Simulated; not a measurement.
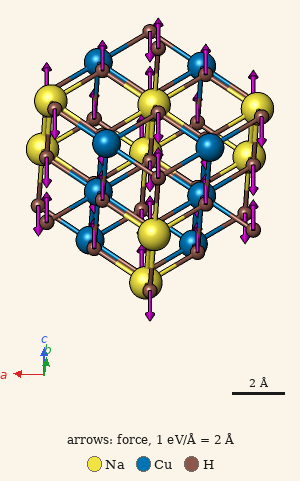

Starting geometry of crystalline NaCuH4 (a generated structure, set up in P4/mmm) (coarse preliminary run) with the computed forces as purple arrows. A ball-and-stick model of the atoms within 5.8 Å of the atom that moves most (axes of the cell of the calculation), seen from a free direction.

Level of theory: DFT PBE, scalar-relativistic, plane waves, PAW. (plane-wave cutoff 420 eV; k-point mesh 4 × 4 × 4; occupations gaussian; smearing width 0.1 eV; no spin polarisation; cell and atoms relaxed; force threshold 0.04 eV/Å; at most 70 steps)

Is this structure relaxed? If not, where do the atoms go?

It isn't relaxed: the largest force vector, on H atoms, is 0.68 eV/Å. The atoms end up moving mostly along the starting forces (cosine between the two patterns 1.00). The largest moves relative to the cell, 0.43 Å, are those of H atoms. Na and Cu stay in place. Cell: a = b 4.039 → 3.181 Å (−21.2 %), c 5.712 → 4.984 Å (−12.8 %). Volume −45.9 %. Some distances before and after: Na–Na 4.039 → 3.181 Å, Cu–H 2.473 → 1.788 Å, H–Na 2.474 → 2.310 Å. Bond angles that change, for instance: Na–H–Na 109.5° → 87.0°. The space group stays P4/mmm (No. 123). After 7 accepted moves (9 points after the start) the energy has fallen by 3.822 eV per cell of the calculation. The largest force component goes from 0.68 to 0.0012 eV/Å. The pressure goes from −10.37 to 0.00 GPa. The SCF was repeated twice at an unchanged geometry on a basis and grid sized afresh for the cell, which shifted the energy by 12.3 meV per cell of the calculation at most. The run took 6.8 s on 1 thread of AMD EPYC 9R45 96-Core Processor (Zen 5), on a shared host, peak memory 0.42 GiB.

Limits of the set-up: the k-point mesh may be coarse for a cell with partly filled bands.
